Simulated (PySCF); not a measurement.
# TPSS/def2-TZVPPD run of BCl (SMILES [B]Cl)

What is the vertical ionisation energy of BCl at TPSS/def2-TZVPPD? The job is set up through a Python script.

The calculation is run with PySCF 2.14.0.

2 further runs of the same task are left out: 2 set aside as unsound or not needed.

## (1) The molecule

BCl has 2 atoms, charge 0, and is taken as a singlet. SMILES: `[B]Cl`. The coordinates come from a PBE0-D4/def2-TZVP relaxation.

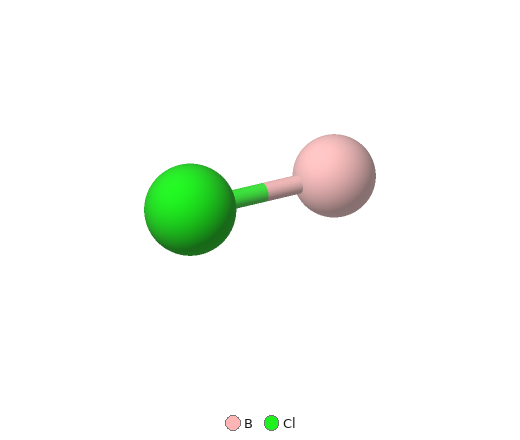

Viewed from a chosen angle; boron pink, chlorine green.

## (2) A single-point energy at TPSS/def2-TZVPPD

Input file run.py:

```python
from pyscf import gto, dft

mol = gto.M(
    atom='''
B      0.000000     0.000000    -0.069660
Cl     0.000000     0.000000     1.648190
''',
    verbose=3,
    max_memory=1860,
    basis='def2-tzvppd',
)

mf = dft.RKS(mol)
mf.xc = 'tpss'
mf.conv_tol = 1e-10
mf.grids.level = 5
mf.kernel()
if not mf.converged:
    mf = mf.newton().run(mf.mo_coeff, mf.mo_occ)

e_final = mf.e_tot
print(f'total energy: {e_final:.8f} hartree')
```

Run with:

```sh
$ OMP_NUM_THREADS=1 python run.py
```

Output:

```text
converged SCF energy = -485.029917570737
total energy: -485.02991757 hartree
```

It took 11 s on 1 thread of Arm Neoverse V1, shared host; peak memory 0.45 GiB.

## (3) The doublet cation at the same level

Input file mol.xyz:

```xyz
2

B      0.000000     0.000000    -0.069660
Cl     0.000000     0.000000     1.648190
```

Input file job.py:

```python
from pyscf import gto, dft

mol = gto.M(
    atom='mol.xyz',
    spin=1,
    charge=1,
    verbose=3,
    max_memory=1860,
    basis='def2-tzvppd',
)

mf = dft.UKS(mol, xc='tpss')
mf.grids.level = 5
mf.conv_tol = 1e-10
mf.kernel()
if not mf.converged:
    mf = mf.newton().run(mf.mo_coeff, mf.mo_occ)

e_final = mf.e_tot
print('Final energy', e_final)
```

Run with:

```sh
$ OMP_NUM_THREADS=1 python job.py
```

Output:

```text
WARN: HOMO -0.245015883946941 >= LUMO -0.245015883946937

converged SCF energy = -484.666501515785  <S^2> = 0.75883522  2S+1 = 2.0088158
Final energy -484.6665015157846
```

Wall time 23 s (1 thread of Arm Neoverse V1, shared host); peak memory 0.46 GiB.

## (4) Results

At TPSS/def2-TZVPPD:

```
                                          quantity          value
                         singlet BCl: total energy  -485.02992 Eh
                        singlet BCl: dipole moment         1.66 D
                          singlet BCl: HOMO energy       -6.43 eV
                          singlet BCl: LUMO energy       -2.79 eV
                        singlet BCl: HOMO–LUMO gap        3.65 eV
                      doublet cation: total energy  -484.66650 Eh
doublet cation: HOMO energy (highest over α and β)      -16.44 eV
 doublet cation: LUMO energy (lowest over α and β)      -13.73 eV
                              doublet cation: ⟨S²⟩          0.759
vertical ionisation energy (to the doublet cation)       9.889 eV
```

**Reading.** Removing an electron at fixed nuclei costs 9.89 eV (954 kJ/mol). The negative HOMO energy of the first species, 6.43 eV, lies 3.46 eV below that difference.
